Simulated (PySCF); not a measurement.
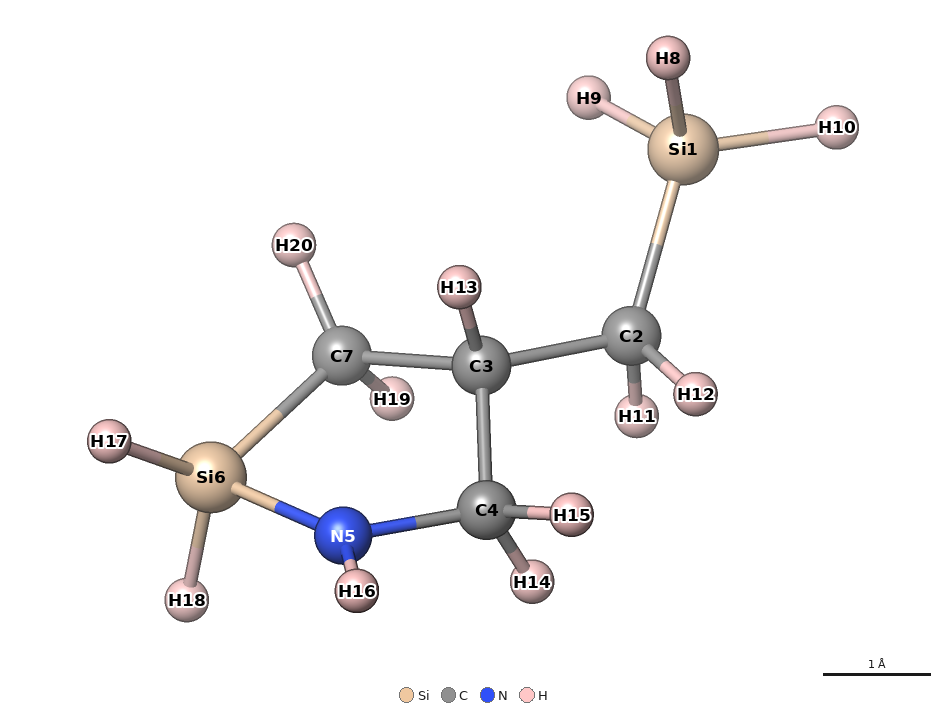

Orthographic view. Depth is shown by fading: the farther an atom, the more it takes the colour of the background. Geometry: a frame of a GFN2-xTB molecular-dynamics simulation, not a minimum.

Write a MOL file (V2000) with the atoms in numerical order, bonds sorted by atom number with the orders drawn, and coordinates in the frame of the picture: x right, y up, z towards the viewer, origin at the mean position.

```
C4H13NSi2
                    3D

 20 20  0  0  0  0  0  0  0  0999 V2000
    1.9500    2.1100   -0.8100 Si  0  0  0  0  0  4  0  0  0  0  0  0
    1.4600    0.3600   -0.4100 C   0  0  0  0  0  0  0  0  0  0  0  0
    0.0600    0.0800    0.1900 C   0  0  2  0  0  0  0  0  0  0  0  0
    0.1100   -1.2700    0.9100 C   0  0  0  0  0  0  0  0  0  0  0  0
   -1.2400   -1.5100    1.2800 N   0  0  0  0  0  0  0  0  0  0  0  0
   -2.4800   -0.9700    0.1500 Si  0  0  0  0  0  4  0  0  0  0  0  0
   -1.2500    0.1700   -0.7200 C   0  0  0  0  0  0  0  0  0  0  0  0
    1.8100    2.9700    0.5700 H   0  0  0  0  0  0  0  0  0  0  0  0
    1.0600    2.5900   -1.9300 H   0  0  0  0  0  0  0  0  0  0  0  0
    3.3900    2.3100   -1.3100 H   0  0  0  0  0  0  0  0  0  0  0  0
    1.5100   -0.3900   -1.1800 H   0  0  0  0  0  0  0  0  0  0  0  0
    2.0700   -0.1900    0.3500 H   0  0  0  0  0  0  0  0  0  0  0  0
   -0.1500    0.8200    0.9900 H   0  0  0  0  0  0  0  0  0  0  0  0
    0.5300   -1.9500    0.2200 H   0  0  0  0  0  0  0  0  0  0  0  0
    0.9000   -1.3200    1.6600 H   0  0  0  0  0  0  0  0  0  0  0  0
   -1.1100   -2.0300    2.1300 H   0  0  0  0  0  0  0  0  0  0  0  0
   -3.4300   -0.6300    1.2600 H   0  0  0  0  0  0  0  0  0  0  0  0
   -2.7100   -2.1200   -0.7300 H   0  0  0  0  0  0  0  0  0  0  0  0
   -0.7800   -0.2300   -1.7100 H   0  0  0  0  0  0  0  0  0  0  0  0
   -1.7000    1.2100   -0.9200 H   0  0  0  0  0  0  0  0  0  0  0  0
  1  2  1  0
  1  8  1  0
  1  9  1  0
  1 10  1  0
  2  3  1  0
  2 11  1  0
  2 12  1  0
  3  4  1  0
  3  7  1  0
  3 13  1  0
  4  5  1  0
  4 14  1  0
  4 15  1  0
  5  6  1  0
  5 16  1  0
  6  7  1  0
  6 17  1  0
  6 18  1  0
  7 19  1  0
  7 20  1  0
M  END
```

Timing: the PBE0/pcSseg-1 NMR shielding run behind this (20 atoms in its input) took 75 s of wall time on one thread (processor not recorded).
